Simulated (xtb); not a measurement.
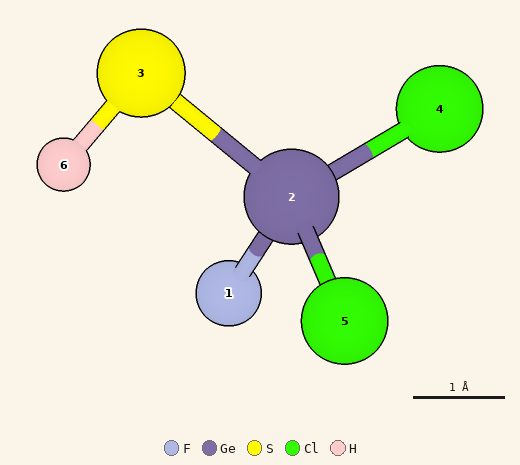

Figure 1. The input geometry (ball-and-stick view, seen at a tilt; atoms are numbered from 1 in the order of the input). Sticks mark near contacts. Bond lengths as drawn: Cl–Ge 2.10 to 2.12 Å, F–Ge 1.80 Å, Ge–S 2.23 Å and H–S 1.33 Å.

GeHSCl$_{2}$F: energy and gradient calculation

The run: energy and gradient calculation of GeHSCl$_{2}$F, SMILES [F][Ge]([SH])([Cl])[Cl]. Method and program: GFN2-xTB (xtb 6.7.1).

The geometry was optimised with GFN2-xTB.

### The input (coord)
```
$coord
      1.970133971229     -2.531099171324     -1.152487271626  f
     -0.458976681149     -0.203183352920     -0.716319584801  ge
     -0.436866885491      0.689220912174      3.406306928683  s
     -3.817284566267     -1.882299500956     -2.010725288386  cl
      0.763184792691      2.811024302165     -3.050717163812  cl
      2.059366838833      0.995375441624      3.437014978208  h
$end
```

### File xtb.inp
```
$chrg 0
$spin 0
$end
```

Machine: 1 thread of Intel Xeon @ 2.50GHz (Skylake/Cascade Lake), 189 GiB of memory available, shared host.

Run as:
```bash
xtb coord --acc 30 -I xtb.inp --grad -P 1 | tee out.txt
```

### Log
```
* xtb version 6.7.1
   ID    Z sym.   atoms
    1    9 f      1
    2   32 ge     2
    3   16 s      3
    4   17 cl     4, 5
    5    1 h      6

           -------------------------------------------------
          |                Calculation Setup                |
           -------------------------------------------------

          program call               : xtb coord --acc 30 -I xtb.inp --grad -P 1
          coordinate file            : coord
          omp threads                :                     1

           -------------------------------------------------
          |                 G F N 2 - x T B                 |
           -------------------------------------------------

      * Hamiltonian:
        H0-scaling (s, p, d)           1.850000    2.230000    2.230000
        zeta-weighting                 0.500000
      * Dispersion:
        s8                             2.700000
        a1                             0.520000
        a2                             5.000000
        s9                             5.000000
      * Repulsion:
        kExp                           1.500000    1.000000
        rExp                           1.000000
      * Coulomb:
        alpha                          2.000000
        third order                    shell-resolved
        anisotropic                    true
        a3                             3.000000
        a5                             4.000000
        cn-shift                       1.200000
        cn-exp                         4.000000
        max-rad                        5.000000

          ...................................................
          :                      SETUP                      :
          :.................................................:
          :  # basis functions                  45          :
          :  # atomic orbitals                  41          :
          :  # shells                           15          :
          :  # electrons                        32          :
          :  max. iterations                   250          :
          :  Hamiltonian                  GFN2-xTB          :
          :  restarted?                      false          :
          :  GBSA solvation                  false          :
          :  PC potential                    false          :
          :  electronic temp.          300.0000000     K    :
          :  accuracy                   30.0000000          :
          :  -> integral cutoff          0.2000000E+02      :
          :  -> integral neglect         0.3000000E-06      :
          :  -> SCF convergence          0.3000000E-04 Eh   :
          :  -> wf. convergence          0.3000000E-02 e    :
          :  Broyden damping             0.4000000          :
          :  net charge                          0          :
          :  unpaired electrons                  0          :
          ...................................................

 iter      E             dE          RMSdq      gap      omega  full diag
   1    -19.1427389 -0.191427E+02  0.105E+01    3.70       0.0  T
   2    -18.6293296  0.513409E+00  0.134E+01    5.39       1.0  T
   3    -19.7048365 -0.107551E+01  0.402E+00    3.88       1.0  T
   4    -19.7070760 -0.223951E-02  0.883E-01    3.65       1.0  T
   5    -19.7085108 -0.143479E-02  0.400E-01    3.67       1.0  T
   6    -19.7089213 -0.410546E-03  0.168E-01    3.65       1.0  T
   7    -19.7089961 -0.747472E-04  0.809E-02    3.66       1.0  T
   8    -19.7090023 -0.623155E-05  0.489E-02    3.66       1.0  T
   9    -19.7090049 -0.260913E-05  0.211E-02    3.66       1.9  T
  10    -19.7090059 -0.996127E-06  0.560E-03    3.66       7.3  T

   *** convergence criteria satisfied after 10 iterations ***

         #    Occupation            Energy/Eh            Energy/eV
      -------------------------------------------------------------
         1        2.0000           -1.0822225             -29.4488
       ...           ...                  ...                  ...
        10        2.0000           -0.4919341             -13.3862
        11        2.0000           -0.4883319             -13.2882
        12        2.0000           -0.4720752             -12.8458
        13        2.0000           -0.4689894             -12.7618
        14        2.0000           -0.4643325             -12.6351
        15        2.0000           -0.4616898             -12.5632
        16        2.0000           -0.4240420             -11.5388 (HOMO)
        17                         -0.2894570              -7.8765 (LUMO)
        18                         -0.1900959              -5.1728
        19                         -0.1395480              -3.7973
        20                         -0.1317476              -3.5850
        21                         -0.1163230              -3.1653
       ...                                ...                  ...
        41                          1.1997959              32.6481
      -------------------------------------------------------------
                  HL-Gap            0.1345850 Eh            3.6622 eV
             Fermi-level           -0.3567495 Eh           -9.7076 eV

 SCC (total)                   0 d,  0 h,  0 min,  0.056 sec
 SCC setup                      ...        0 min,  0.000 sec (  0.265%)
 Dispersion                     ...        0 min,  0.000 sec (  0.074%)
 classical contributions        ...        0 min,  0.000 sec (  0.032%)
 integral evaluation            ...        0 min,  0.009 sec ( 16.004%)
 iterations                     ...        0 min,  0.026 sec ( 46.835%)
 molecular gradient             ...        0 min,  0.020 sec ( 36.291%)
 printout                       ...        0 min,  0.000 sec (  0.459%)

         :::::::::::::::::::::::::::::::::::::::::::::::::::::
         ::                     SUMMARY                     ::
         :::::::::::::::::::::::::::::::::::::::::::::::::::::
         :: total energy             -19.687920006364 Eh    ::
         :: gradient norm              0.000087394468 Eh/a0 ::
         :: HOMO-LUMO gap              3.662243240521 eV    ::
         ::.................................................::
         :: SCC energy               -19.709001371813 Eh    ::
         :: -> isotropic ES            0.005867610365 Eh    ::
         :: -> anisotropic ES         -0.000306547707 Eh    ::
         :: -> anisotropic XC          0.001705542607 Eh    ::
         :: -> dispersion             -0.006099230217 Eh    ::
         :: repulsion energy           0.021081365450 Eh    ::
         :: add. restraining           0.000000000000 Eh    ::
         :: total charge              -0.000000000000 e     ::
         :::::::::::::::::::::::::::::::::::::::::::::::::::::

           -------------------------------------------------
          |                Property Printout                |
           -------------------------------------------------

    * Orbital Energies and Occupations

         #    Occupation            Energy/Eh            Energy/eV
      -------------------------------------------------------------
         1        2.0000           -1.0822225             -29.4488
       ...           ...                  ...                  ...
         4        2.0000           -0.7497257             -20.4011
         5        2.0000           -0.6603199             -17.9682
         6        2.0000           -0.5315510             -14.4642
         7        2.0000           -0.5183410             -14.1048
         8        2.0000           -0.5153047             -14.0222
         9        2.0000           -0.5133625             -13.9693
        10        2.0000           -0.4919341             -13.3862
        11        2.0000           -0.4883319             -13.2882
        12        2.0000           -0.4720752             -12.8458
        13        2.0000           -0.4689894             -12.7618
        14        2.0000           -0.4643325             -12.6351
        15        2.0000           -0.4616898             -12.5632
        16        2.0000           -0.4240420             -11.5388 (HOMO)
        17                         -0.2894570              -7.8765 (LUMO)
        18                         -0.1900959              -5.1728
        19                         -0.1395480              -3.7973
        20                         -0.1317476              -3.5850
        21                         -0.1163230              -3.1653
        22                         -0.0365054              -0.9934
        23                         -0.0343909              -0.9358
        24                         -0.0273688              -0.7447
        25                         -0.0195864              -0.5330
        26                         -0.0167875              -0.4568
        27                         -0.0163149              -0.4440
       ...                                ...                  ...
        41                          1.1997959              32.6481
      -------------------------------------------------------------
                  HL-Gap            0.1345850 Eh            3.6622 eV
             Fermi-level           -0.3567495 Eh           -9.7076 eV

     #   Z          covCN         q      C6AA      α(0)
     1   9 f        0.712    -0.278    12.083     4.105
     2  32 ge       3.232     0.395   188.862    25.911
     3  16 s        1.810    -0.173   148.343    20.500
     4  17 cl       0.817    -0.061   100.956    15.371
     5  17 cl       0.816    -0.082   101.616    15.421
     6   1 h        0.923     0.198     1.109     1.647

 Mol. C6AA /au·bohr⁶  :       2525.096012
 Mol. C8AA /au·bohr⁸  :     131879.971455
 Mol. α(0) /au        :         82.954566

Wiberg/Mayer (AO) data.
largest (>0.10) Wiberg bond orders for each atom

 ---------------------------------------------------------------------------
     #   Z sym  total        # sym  WBO       # sym  WBO       # sym  WBO
 ---------------------------------------------------------------------------
     1   9 f    1.208 --     2 ge   0.997
     2  32 ge   4.193 --     4 cl   1.140     5 cl   1.096     1 f    0.997
                             3 s    0.921
     3  16 s    2.198 --     2 ge   0.921     6 h    0.917     5 cl   0.148
                             4 cl   0.131
     4  17 cl   1.447 --     2 ge   1.140     3 s    0.131     5 cl   0.108
     5  17 cl   1.417 --     2 ge   1.096     3 s    0.148     4 cl   0.108
     6   1 h    0.961 --     3 s    0.917
 ---------------------------------------------------------------------------

Topologies differ in total number of bonds
Writing topology from bond orders to xtbtopo.mol

molecular dipole:
                 x           y           z       tot (Debye)
 q only:       -0.077       0.585       0.502
   full:       -0.062       0.500       0.091       1.302
molecular quadrupole (traceless):
                xx          xy          yy          xz          yz          zz
 q only:        0.556       1.903      -1.534       3.217      -0.010       0.978
  q+dip:        1.710       3.237      -1.035       4.218      -1.007      -0.675
   full:        1.773       3.216      -1.850       4.295      -0.589       0.077

           -------------------------------------------------
          | TOTAL ENERGY              -19.687920006364 Eh   |
          | GRADIENT NORM               0.000087394468 Eh/α |
          | HOMO-LUMO GAP               3.662243240521 eV   |
           -------------------------------------------------

------------------------------------------------------------------------
------------------------------------------------------------------------
 total:
 *  cpu-time:     0 d,  0 h,  0 min,  0.042 sec
 * ratio c/w:     0.357 speedup
 SCF:
 *  cpu-time:     0 d,  0 h,  0 min,  0.020 sec
 * ratio c/w:     0.352 speedup
```

### Standard error
```
normal termination of xtb
```

### Key numbers

| quantity | value |
| --- | --- |
| outcome | converged |
| electrons treated | 32 |
| total energy | −19.687920 hartree |
| dispersion energy | −0.006099 hartree |
| basis functions | 45 |
| largest force | 0.003 eV/Å |
| HOMO | −11.54 eV |
| LUMO | −7.88 eV |
| dipole moment | 1.30 D |
| peak memory | 0.07 GiB |

### Remarks

Settings chosen away from the usual ones: method = gfn2-xtb; task = gradient; x = {"accuracy": 30}; geo = {"prev": "A"}. These settings are looser than, or depart from, a standard set-up, so the numbers are not reference values for this system.
